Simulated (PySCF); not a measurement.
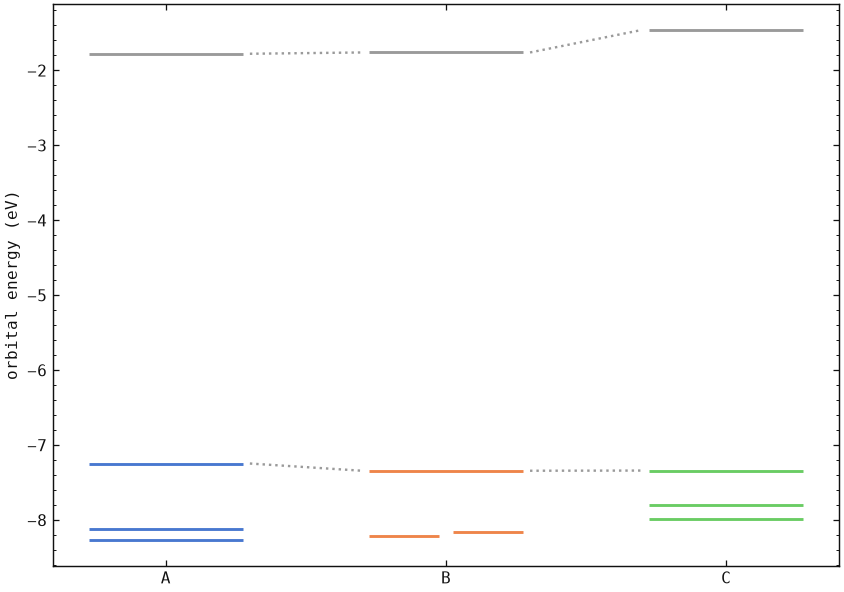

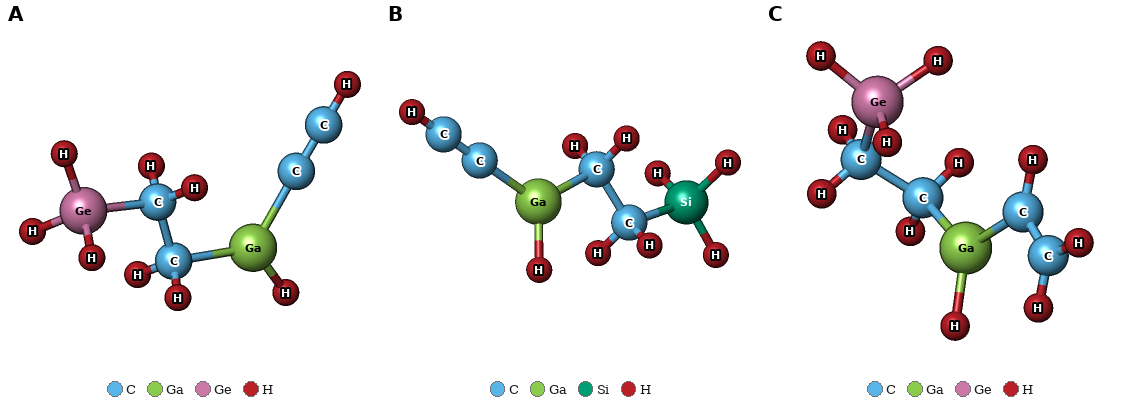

Related molecules: A is C₄H₉GaGe, SMILES C#[C][GaH][CH2][CH2][GeH3], singlet; B is C₄H₉GaSi, SMILES C#[C][GaH][CH2]C[SiH3], singlet; C is C₄H₁₁GaGe, SMILES C=[CH][GaH][CH2][CH2][GeH3], singlet. Frontier orbital energies, PBE0/def2-SVPD in PySCF, at a GFN2-xTB geometry (no frequency check); drawn are at most three filled levels and, in grey, the LUMO with any level within 0.03 eV of it; dotted lines join the HOMOs and the LUMOs.

Q: What does the change do to the frontier levels?

A: From A to B the HOMO falls by 0.10 eV and the LUMO hardly moves, so the separation goes from 5.47 to 5.58 eV. From A to C the HOMO falls by 0.09 eV and the LUMO rises by 0.32 eV, so the separation goes from 5.47 to 5.88 eV.

Limits of at least one run: one conformer of a flexible molecule; the tight-binding geometry is rougher than a DFT one and adds to the error.

Time and hardware: 3 timed runs behind this (TDDFT PBE0/def2-SVPD; inputs of 15 to 17 atoms) took 42 s to 1.9 min of wall time each, on one thread of Arm Neoverse N1 or Intel Xeon Platinum 8488C. The hosts were shared with other jobs.
